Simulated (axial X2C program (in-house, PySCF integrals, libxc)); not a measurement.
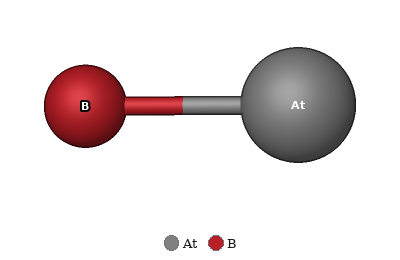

Fig. 1: The molecule at the reference distance of 2.254 Å.

**Run report: AtB, relativistic diatomic calculation**

- system: AtB, single determinant with M_S = 0 and |Λ| = 0.
- method: BP86, spin-free X2C-1e, At dyall-cv3z, B dyall-v3z (cores contracted) (axial X2C program (in-house, PySCF integrals, libxc))

**Log**
```
spin-free X2C-1e  BP86
basis functions 190  fitting functions 1084  grid points 5080
iter        total energy     max residual
   1     -22901.312407773     3.13e-01
   2     -22901.315879348     1.21e-02
   3     -22901.317199695     6.00e-02
   4     -22901.317447918     6.93e-03
   5     -22901.317467937     6.53e-03
   6     -22901.317478442     1.87e-03
   7     -22901.317479764     3.90e-04
   8     -22901.317479916     2.47e-04
   9     -22901.317479921     2.70e-05
  10     -22901.317479922     2.85e-05
  11     -22901.317479922     7.95e-06
converged
one-electron -31450.42782562  Coulomb 8877.09767413  exact exchange 0.00000000  xc functional -427.76564016  nuclear repulsion 99.77831173
```

**The points of the curve**

| R (Å) | E (hartree) | dipole (D; origin at the first atom, positive when the second is positive) | highest filled (eV) | lowest empty (eV) |
| --- | --- | --- | --- | --- |
| 1.961 | −22901.293636 | −2.95 | −5.41 | −2.89 |
| 2.051 | −22901.307516 | −2.48 | −5.66 | −3.03 |
| 2.119 | −22901.313504 | −2.11 | −5.85 | −3.14 |
| 2.186 | −22901.316611 | −1.74 | −6.03 | −3.25 |
| 2.254 | −22901.317480 | −1.37 | −6.19 | −3.37 |
| 2.333 | −22901.316343 | −0.95 | −6.35 | −3.50 |
| 2.412 | −22901.313468 | −0.53 | −6.49 | −3.64 |
| 2.513 | −22901.307986 | −0.02 | −6.62 | −3.81 |
| 2.637 | −22901.299544 | 0.59 | −6.64 | −4.01 |
| 2.817 | −22901.285633 | 1.40 | −6.41 | −4.29 |

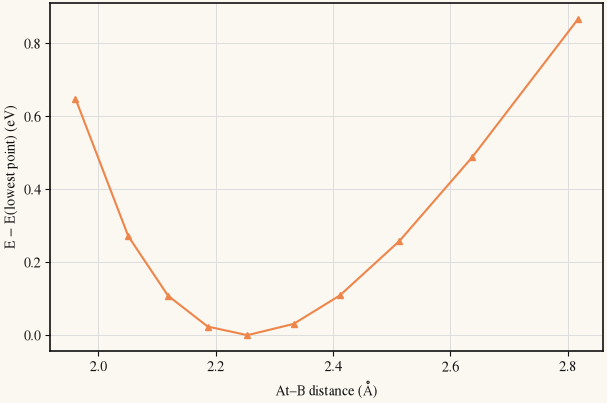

Fig. 2: Energy at 10 bond lengths, for one set of occupations held fixed; the line joins the points. A polynomial of degree 6 through 9 points gives rₑ = 2.251 Å, ωₑ = 518.6 cm⁻¹, ωₑxₑ = 2.3 cm⁻¹ and Bₑ = 0.3179 cm⁻¹. The minimum lies 3.64 eV below At + B, each computed as one determinant at the same level.

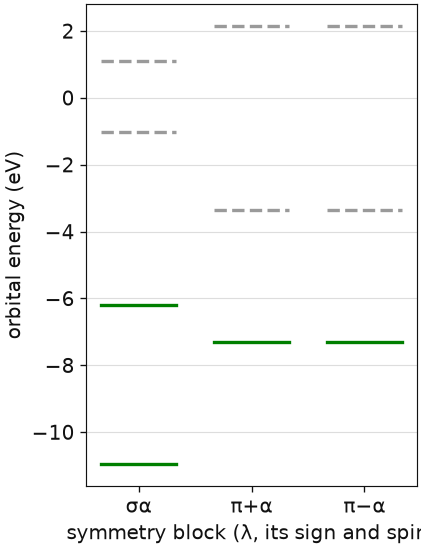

Fig. 3: Orbital energies near the frontier at 2.25 Å, filled (solid) and empty (dashed); a label such as π−α means λ = −1 and α spin, and the β levels equal the α ones. The highest filled orbital (σα; 36 % B p, 34 % B s) lies at −6.19 eV, the lowest empty one (π−α; 81 % B p, 11 % At p) at −3.37 eV.

**Input**
```
{"zs": [85, 5], "q": 0, "bas": ["dyall-cv3z", "dyall-v3z"], "levels": ["PBE0", "HF", "BP86"], "cc": true, "r0": 2.32, "thr": -1.0, "nmax": 90, "npts": 10, "nst": 2, "ntry": 6}
```

The line is the task of a batch: nuclear charges, charge, bases, the levels to run, a first guess of the distance and further settings. This report covers BP86 without spin-orbit coupling. The log is that of the reference distance 2.254 Å.

Launched within a batch (the task file carries these settings):
```bash
python <driver script> task.json out
```

**Results in brief**

- outcome: converged
- bond length rₑ: 2.251 Å
- ωₑ: 518.6 cm⁻¹
- energy at the minimum: −22901.31748 hartree
- depth below the fragments: 3.64 eV
- hardware: 1 thread of AMD EPYC (Zen 3), 24 GiB of memory available, shared host
- wall time: 3.4 s
- peak memory: 0.67 GiB
